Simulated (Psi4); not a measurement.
# CHP: single-point calculation

- system: CHP (methylidynephosphane), SMILES C#P
- method: REMP2/DZ, RHF (Psi4 1.11)

The geometry comes from this level: GFN2-xTB.

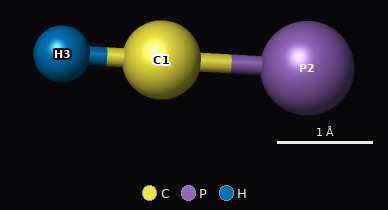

Fig. 1: The input geometry (ball-and-stick view, seen at a tilt; atoms are numbered from 1 in the order of the input). Bond lengths as drawn: C–H 1.06 Å and C–P 1.55 Å.

**Input (job.inp)**
```
memory 1600 MB

molecule system {
  0 1
  C     -0.137100     0.059840    -0.066440
  P      1.149220    -0.512680     0.574210
  H     -1.012120     0.452840    -0.507770
  symmetry c1
  no_reorient
  no_com
}

set {
  basis                     DZ
  freeze_core               true
  cc_type                   df
  orbital_optimizer_package ooo
  df_basis_scf              cc-pvqz-jkfit
  num_frozen_uocc           2
}

E, wfn = energy("remp2", return_wfn=True)
```

Machine: 1 thread of INTEL XEON PLATINUM @ 2.30GHz (Emerald Rapids), 24 GiB of memory available, shared host.

Launch command:
```bash
psi4 job.inp job.out -n 1
```

**The program's output**
```
Psi4 1.11 release

    For method 'REMP2', SCF Algorithm Type (re)set to DISK_DF.

   => Loading Basis Set <=

    Name: DZ
    Role: ORBITAL
    Keyword: BASIS

         ---------------------------------------------------------
                                   SCF
                              RHF Reference
                        1 Threads,   1525 MiB Core
         ---------------------------------------------------------

  ==> Geometry <==

    Molecular point group: c1
    Full point group: C1

    Geometry (in Angstrom), charge = 0, multiplicity = 1:

       Center              X                  Y                   Z               Mass
    ------------   -----------------  -----------------  -----------------  -----------------
         C           -0.137100000000     0.059840000000    -0.066440000000    12.000000000000
         P            1.149220000000    -0.512680000000     0.574210000000    30.973761998420
         H           -1.012120000000     0.452840000000    -0.507770000000     1.007825032230

  Running in c1 symmetry.

  Rotational constants: A = 309623.71989  B =      0.27599  C =      0.27599 [cm^-1]
  Rotational constants: A = 9282285604.12960  B =   8273.86597  C =   8273.85860 [MHz]
  Nuclear repulsion =   36.845191637469384

  Charge       = 0
  Multiplicity = 1
  Electrons    = 22
  Nalpha       = 11
  Nbeta        = 11

  ==> Algorithm <==

  SCF Algorithm Type is DISK_DF.
  DIIS enabled.
  MOM disabled.
  Fractional occupation disabled.
  Guess Type is SAD.
  Energy threshold   = 1.00e-08
  Density threshold  = 1.00e-08
  Integral threshold = 1.00e-12

  ==> Primary Basis <==

  Basis Set: DZ
    Blend: DZ
    Number of shells: 18
    Number of basis functions: 30
    Number of Cartesian functions: 30
    Spherical Harmonics?: false
    Max angular momentum: 1

   => Loading Basis Set <=

    Name: CC-PVQZ-JKFIT
    Role: JKFIT
    Keyword: DF_BASIS_SCF

  ==> Integral Setup <==

  ==> DiskDFJK: Density-Fitted J/K Matrices <==

    J tasked:                  Yes
    K tasked:                  Yes
    wK tasked:                  No
    Integrals threads:           1
    Memory [MiB]:             1144
    Algorithm:                Core
    Integral Cache:           SAVE
    Schwarz Cutoff:          1E-12
    Fitting Condition:       1E-10

   => Auxiliary Basis Set <=

  Basis Set: CC-PVQZ-JKFIT
    Blend: CC-PVQZ-JKFIT
    Number of shells: 81
    Number of basis functions: 399
    Number of Cartesian functions: 399
    Spherical Harmonics?: false
    Max angular momentum: 5

  Minimum eigenvalue in the overlap matrix is 7.0298105967E-03.
  Reciprocal condition number of the overlap matrix is 1.8865111351E-03.
    Using symmetric orthogonalization.

  ==> Pre-Iterations <==

  SCF Guess: Superposition of Atomic Densities via on-the-fly atomic UHF (no occupation information).

   -------------------------
    Irrep   Nso     Nmo
   -------------------------
     A         30      30
   -------------------------
    Total      30      30
   -------------------------

  ==> Iterations <==

                           Total Energy        Delta E     RMS |[F,P]|

   @DF-RHF iter SAD:  -378.38371463836967   -3.78384e+02   0.00000e+00
   @DF-RHF iter   1:  -379.03348758851206   -3.79033e+02   7.36558e-03 ADIIS+DIIS
   @DF-RHF iter   2:  -379.04114487086849   -7.65728e-03   6.48359e-03 EDIIS+DIIS
   @DF-RHF iter   3:  -379.06242236719777   -2.12775e-02   9.43938e-04 EDIIS+DIIS
   @DF-RHF iter   4:  -379.06314857668036   -7.26209e-04   3.83726e-04 ADIIS+DIIS
   @DF-RHF iter   5:  -379.06327099464289   -1.22418e-04   9.15421e-05 ADIIS+DIIS
   @DF-RHF iter   6:  -379.06327887032450   -7.87568e-06   1.54092e-05 DIIS
   @DF-RHF iter   7:  -379.06327914288829   -2.72564e-07   3.96018e-06 DIIS
   @DF-RHF iter   8:  -379.06327915804656   -1.51583e-08   1.32514e-06 DIIS
   @DF-RHF iter   9:  -379.06327915901988   -9.73330e-10   3.54793e-07 DIIS
   @DF-RHF iter  10:  -379.06327915909759   -7.77050e-11   2.19296e-08 DIIS
   @DF-RHF iter  11:  -379.06327915909901   -1.42109e-12   5.29641e-09 Converged
  Energy and wave function converged.

  ==> Post-Iterations <==

    Orbital Energies [Eh]
    ---------------------

    Doubly Occupied:

       1A    -79.972463     2A    -11.289971     3A     -7.519967
       4A     -5.411836     5A     -5.408631     6A     -5.408631
       7A     -0.993887     8A     -0.741502     9A     -0.493139
      10A     -0.389512    11A     -0.389512

    Virtual:

      12A      0.079320    13A      0.079321    14A      0.225143
      15A      0.353913    16A      0.404947    17A      0.501961
      18A      0.501962    19A      0.548786    20A      0.679700
      21A      0.679701    22A      0.867482    23A      1.020315
      24A      1.527985    25A      5.151333    26A      5.151333
      27A      5.304484    28A      6.833536    29A     23.863218
      30A    170.366850

    Final Occupation by Irrep:
              A
    DOCC [    11 ]
    NA   [    11 ]
    NB   [    11 ]

  @DF-RHF Final Energy:  -379.06327915909844

   => Energetics <=

    Nuclear Repulsion Energy =             36.8451916374693837
    One-Electron Energy =                -595.7788402792297120
    Two-Electron Energy =                 179.8703694826618857
    Total Energy =                       -379.0632791590984425

Computation Completed

Properties will be evaluated at   0.000000,   0.000000,   0.000000 [a0]

Properties computed using the SCF density matrix

 Multipole Moments:

 ------------------------------------------------------------------------------------
     Multipole            Electronic (a.u.)      Nuclear  (a.u.)        Total (a.u.)
 ------------------------------------------------------------------------------------

 L = 1.  Multiply by 2.5417464519 to convert [e a0] to [Debye]
 Dipole X            :        -29.3105649           29.1085476           -0.2020173
 Dipole Y            :         13.0903396          -12.9981410            0.0921986
 Dipole Z            :        -14.6678057           14.5636279           -0.1041778
 Magnitude           :                                                    0.2452847

 ------------------------------------------------------------------------------------

	total time  =          0 seconds =       0.00 minutes
  Constructing Basis Sets for DFOCC...

   => Loading Basis Set <=

    Name: CC-PVQZ-JKFIT
    Role: JKFIT
    Keyword: DF_BASIS_SCF

   => Loading Basis Set <=

    Name: (DZ AUX)
    Role: RIFIT
    Keyword: DF_BASIS_CC

  Module DFOCC Options:
  ----------------------------------------------------------------------------
  ACTIVE                        => (empty)
  BASIS_RELATIVISTIC            => (empty)
  BENCH                         => (empty)
  CC_DIIS_MAX_VECS              => (empty)
  CC_DIIS_MIN_VECS              => (empty)
  CC_LAMBDA                     => (empty)
  CC_MAXITER                    => (empty)
  CC_TYPE                       => DF              !
  CHOLESKY                      => FALSE           !
  CHOLESKY_TOLERANCE            => (empty)
  CI_TYPE                       => (empty)
  COMPUT_S2                     => (empty)
  CUBEPROP_BASIS_FUNCTIONS      => (empty)
  CUBEPROP_FILEPATH             => (empty)
  CUBEPROP_ISOCONTOUR_THRESHOLD => (empty)
  CUBEPROP_ORBITALS             => (empty)
  CUBEPROP_TASKS                => (empty)
  CUBIC_BASIS_TOLERANCE         => (empty)
  CUBIC_BLOCK_MAX_POINTS        => (empty)
  CUBIC_GRID_OVERAGE            => (empty)
  CUBIC_GRID_SPACING            => (empty)
  CUTOFF                        => (empty)
  DDX                           => (empty)
  DEBUG                         => (empty)
  DERTYPE                       => (empty)
  DF_BASIS_CC                   => (empty)
  DIE_IF_NOT_CONVERGED          => (empty)
  DKH_ORDER                     => (empty)
  DOCC                          => (empty)
  DO_DIIS                       => (empty)
  DO_LEVEL_SHIFT                => (empty)
  DO_SCS                        => FALSE           !
  DO_SOS                        => FALSE           !
  E3_SCALE                      => (empty)
  EKT_IP                        => (empty)
  EXTERNAL_POTENTIAL_SYMMETRY   => (empty)
  E_CONVERGENCE                 => 1e-06           !
  FREEZE_CORE                   => TRUE            !
  FREEZE_CORE_POLICY            => (empty)
  FROZEN_DOCC                   => (empty)
  FROZEN_UOCC                   => (empty)
  HESS_TYPE                     => (empty)
  INTEGRAL_CUTOFF               => (empty)
  INTEGRAL_PACKAGE              => (empty)
  LEVEL_SHIFT                   => (empty)
  LINEQ_SOLVER                  => (empty)
  LITERAL_CFOUR                 => (empty)
  LS_THC_BASIS_TOLERANCE        => (empty)
  LS_THC_DF                     => (empty)
  LS_THC_PRUNING_SCHEME         => (empty)
  LS_THC_RADIAL_POINTS          => (empty)
  LS_THC_SPHERICAL_POINTS       => (empty)
  LS_THC_S_EPSILON              => (empty)
  LS_THC_WEIGHTS_TOLERANCE      => (empty)
  MAT_NUM_COLUMN_PRINT          => (empty)
  MAX_MOGRAD_CONVERGENCE        => (empty)
  MAX_RADIAL_MOMENT             => (empty)
  MBIS_D_CONVERGENCE            => (empty)
  MBIS_MAXITER                  => (empty)
  MBIS_PRUNING_SCHEME           => (empty)
  MBIS_RADIAL_POINTS            => (empty)
  MBIS_SPHERICAL_POINTS         => (empty)
  MOLDEN_WITH_VIRTUAL           => (empty)
  MOLDEN_WRITE                  => (empty)
  MO_DIIS_NUM_VECS              => (empty)
  MO_MAXITER                    => (empty)
  MO_STEP_MAX                   => (empty)
  MP2_AMP_TYPE                  => (empty)
  MP2_OS_SCALE                  => (empty)
  MP2_SOS_SCALE                 => (empty)
  MP2_SOS_SCALE2                => (empty)
  MP2_SS_SCALE                  => (empty)
  MP2_TYPE                      => (empty)
  MP_TYPE                       => (empty)
  NAT_ORBS                      => FALSE           !
  NUM_FROZEN_DOCC               => (empty)
  NUM_FROZEN_UOCC               => 2               !
  NUM_GPUS                      => (empty)
  OCC_ORBS_PRINT                => (empty)
  OEPROP                        => (empty)
  OO_SCALE                      => (empty)
  OPT_METHOD                    => (empty)
  ORBITAL_OPTIMIZER_PACKAGE     => OOO             !
  ORB_OPT                       => FALSE           !
  ORB_RESP_SOLVER               => (empty)
  ORTH_TYPE                     => (empty)
  PARENT_SYMMETRY               => (empty)
  PCG_BETA_TYPE                 => (empty)
  PCG_CONVERGENCE               => (empty)
  PCG_MAXITER                   => (empty)
  PCM                           => (empty)
  PE                            => (empty)
  PPL_TYPE                      => (empty)
  PRINT                         => (empty)
  PRINT_NOONS                   => (empty)
  PROPERTIES                    => (empty)
  PROPERTIES_ORIGIN             => (empty)
  PUREAM                        => (empty)
  QCHF                          => (empty)
  QC_MODULE                     => (empty)
  RAS1                          => (empty)
  RAS2                          => (empty)
  RAS3                          => (empty)
  RAS4                          => (empty)
  READ_SCF_3INDEX               => (empty)
  REGULARIZATION                => (empty)
  REG_PARAM                     => (empty)
  RELATIVISTIC                  => (empty)
  REMP_A                        => (empty)
  RESTRICTED_DOCC               => (empty)
  RESTRICTED_UOCC               => (empty)
  RMS_MOGRAD_CONVERGENCE        => (empty)
  R_CONVERGENCE                 => (empty)
  SCF_TYPE                      => DISK_DF         !
  SCREENING                     => (empty)
  SCS_TYPE                      => (empty)
  SOCC                          => (empty)
  SOS_TYPE                      => (empty)
  TRIPLES_IABC_TYPE             => (empty)
  WFN                           => (empty)
  WFN_TYPE                      => DF-OREMP        !
  WRITER_FILE_LABEL             => (empty)
  ZORA_BASIS_TOLERANCE          => (empty)
  ZORA_NR_DEBUG                 => (empty)
  ZORA_PRUNING_SCHEME           => (empty)
  ZORA_RADIAL_POINTS            => (empty)
  ZORA_SPHERICAL_POINTS         => (empty)

	For this residual convergence, default PCG convergence is:     1.00e-07
	For this energy convergence, default residual convergence is:     3.16e-07

 ==============================================================================
 ==============================================================================
 ==============================================================================

                       DF-REMP

 ==============================================================================
 ==============================================================================
 ==============================================================================

	MO spaces...

	 FC   OCC   VIR   FV
	----------------------
	  6    5    17    2

	Number of basis functions in the DF-CC basis: 364

	Total memory requirement for DF+CC int:      1.38 MB

	Computing DF-MP2 energy ...
	=======================================================================
	Nuclear Repulsion Energy (a.u.)    :    36.84519163746938
	DF-HF Energy (a.u.)                :  -379.06327915909844
	REF Energy (a.u.)                  :  -379.06327915909844
	DF-MP2 Correlation Energy (a.u.)   :    -0.17268398567131
	DF-MP2 Total Energy (a.u.)         :  -379.23596314476976
	=======================================================================
	Using A=     0.15 as REMP mixing parameter

 ==============================================================================
 ================ Performing DF-REMP iterations... =============================
 ==============================================================================

  Iter       E_corr                  DE                 T2 RMS
  ----   ----------------      ----------------       ----------
   1      -0.1667598413          0.0059241443         5.21e-04
   2      -0.1728065774         -0.0060467361         2.70e-04
   3      -0.1750594830         -0.0022529056         1.37e-04
   4      -0.1754917302         -0.0004322472         4.48e-05
   5      -0.1754959659         -0.0000042357         6.63e-06
   6      -0.1754935937          0.0000023722         1.37e-06
   7      -0.1754939952         -0.0000004015         3.46e-07
   8      -0.1754938684          0.0000001268         8.33e-08

 ==============================================================================
 ===================== DF-REMP ITERATIONS ARE CONVERGED =======================
 ==============================================================================

	=======================================================================
	================ REMP FINAL RESULTS ===================================
	=======================================================================
	Nuclear Repulsion Energy (a.u.)    :    36.84519163746938
	SCF Energy (a.u.)                  :  -379.06327915909844
	REF Energy (a.u.)                  :  -379.06327915909844
	DF-REMP Correlation Energy (a.u.)  :    -0.17549386843765
	DF-REMP Total Energy (a.u.)        :  -379.23877302753607
	=======================================================================

	total time  =          1 seconds =       0.02 minutes

    Psi4 run time: 0:00:00.26
```

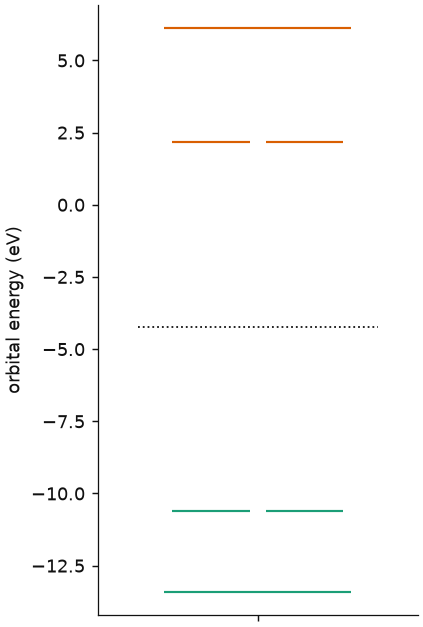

Fig. 2: Orbital energies near the frontier (SCF reference); the dotted line parts filled from empty levels, and levels within 0.02 eV of each other stand side by side. Highest filled −10.60 eV, lowest empty 2.16 eV, 12.76 eV apart.

**Summary**

```csv
quantity,value
outcome,converged
total energy,−379.238773 hartree
SCF energy,−379.063279 hartree
MP2 energy,−379.235963 hartree
correlation energy,−0.175494 hartree
basis functions,30
HOMO of the SCF reference,−10.60 eV
LUMO of the SCF reference,2.16 eV
wall time,0.98 s
peak memory,0.17 GiB
```

**Notes**

Settings chosen away from the usual ones: orbital_optimizer_package set to ooo; df_basis_scf set to cc-pvqz-jkfit; num_frozen_uocc set to 2.
